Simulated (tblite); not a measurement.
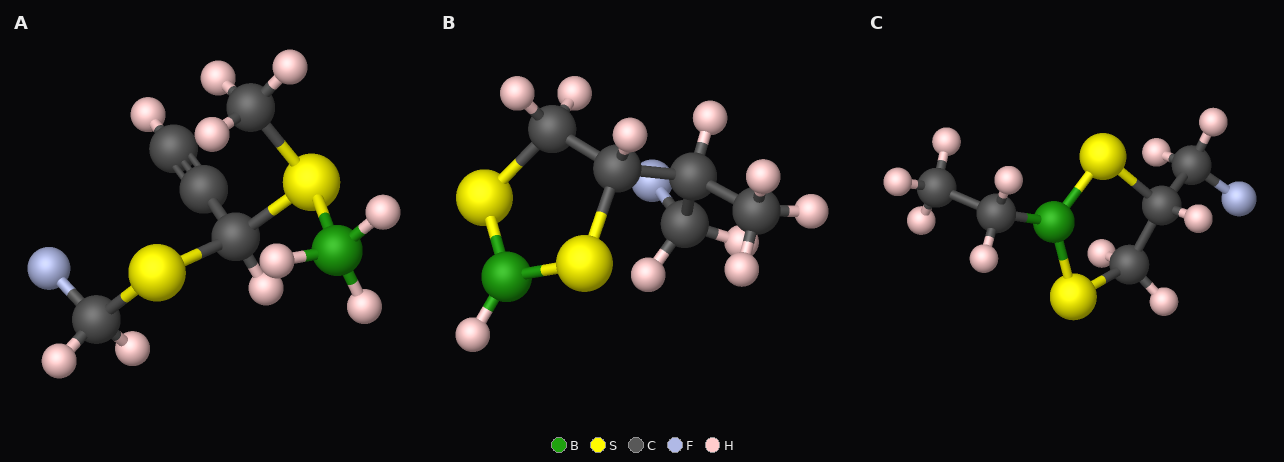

The picture comes from a calculation with tblite.

Question: Match each picture to its SMILES.
(1) CCB1SC[C@@H](CF)S1
(2) C[C@@H](CF)[C@H]1CSBS1
(3) [BH3-][S@+](C)[C@H](C#C)SCF

Answer: A is (3), B is (2), C is (1).

Timing: 3 timed runs behind this (inputs of 19 atoms) took 0.73 to 0.75 s of wall time each, on one thread of Arm Neoverse V2. The hosts were shared, so the times are rough.
